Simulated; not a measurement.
Consider C3H4CuFN2 (charge −1, doublet).

| atom | x (Å) | y (Å) | z (Å) |
| --- | --- | --- | --- |
| Cu | -0.0038 | 0.0070 | -2.5424 |
| C | -0.0010 | 0.0019 | -0.6726 |
| N | -0.8265 | 0.6583 | 0.1685 |
| C | -0.5288 | 0.4191 | 1.4855 |
| C | 0.5332 | -0.4272 | 1.4816 |
| N | 0.8270 | -0.6592 | 0.1624 |
| H | -1.5944 | 1.2707 | -0.1470 |
| H | -1.0984 | 0.8717 | 2.2972 |
| H | 1.1052 | -0.8843 | 2.2891 |
| H | 1.5939 | -1.2698 | -0.1587 |
| F | -0.0065 | 0.0119 | -4.3635 |

Geometry: PBE0-D4/def2-SVPD; the highest occupied orbital lies above zero, a sign that basis and functional describe the outermost electron poorly.

All numbers below come from UKS PBE0-D4/def2-TZVPD.

Predict the electron density, electron localisation function and spin density between the atoms.

Answer. C–N (1.35 Å): the density is about 2.4 e/Å³ at the midpoint; the ELF peaks at about 0.90 between the atoms: a covalent bond.
C–C (1.36 Å): ρ is about 2.3 e/Å³ halfway; the ELF peaks at about 0.95 between the atoms (a covalent bond).
Cu–F (1.82 Å): ρ is about 0.74 e/Å³ halfway; the ELF peaks at about 0.85 in the valence shell of F, 0.6 Å from its nucleus, and is about 0.15 at the midpoint.
C–Cu (1.87 Å): the density is about 0.84 e/Å³ at the midpoint; the ELF peaks at about 0.95 in the valence shell of C, 0.6 Å from its nucleus, and is about 0.30 at the midpoint.
The unpaired spin (1 electron) lies mostly on Cu1 (about 0.2), H8 (about 0.2), H9 (about 0.2), H7 (about 0.1), H10 (about 0.1), C4 (about 0.1) and C5 (about 0.1), in electrons by Hirshfeld's partition.

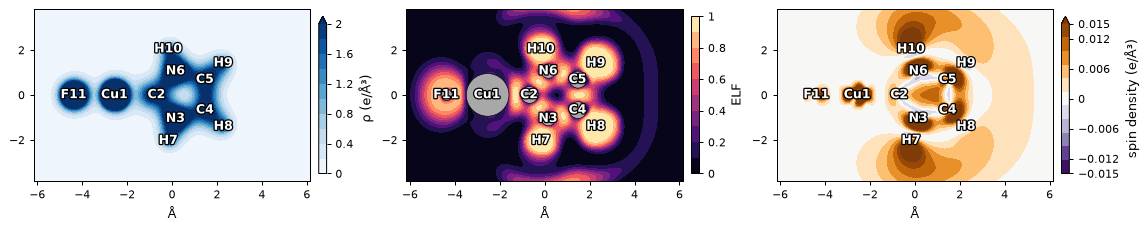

Computed electron density, electron localisation function and spin density on the molecular plane, in this order. Grey discs cover the atomic cores in the ELF map. 

The PBE0-D4/def2-TZVPD single point behind this (11 atoms in its input) needed 4.3 s of wall time on one NVIDIA H100 GPU, with 2 threads of AMD EPYC 7R13. Launch command: `dft run in.yaml --threads 2 --pin off --events-out ev --progress --plain --max-ram 22528MiB --backend cuda --devices 0, --max-vram 18GiB`. The host and GPU were shared, and the program was a development build.
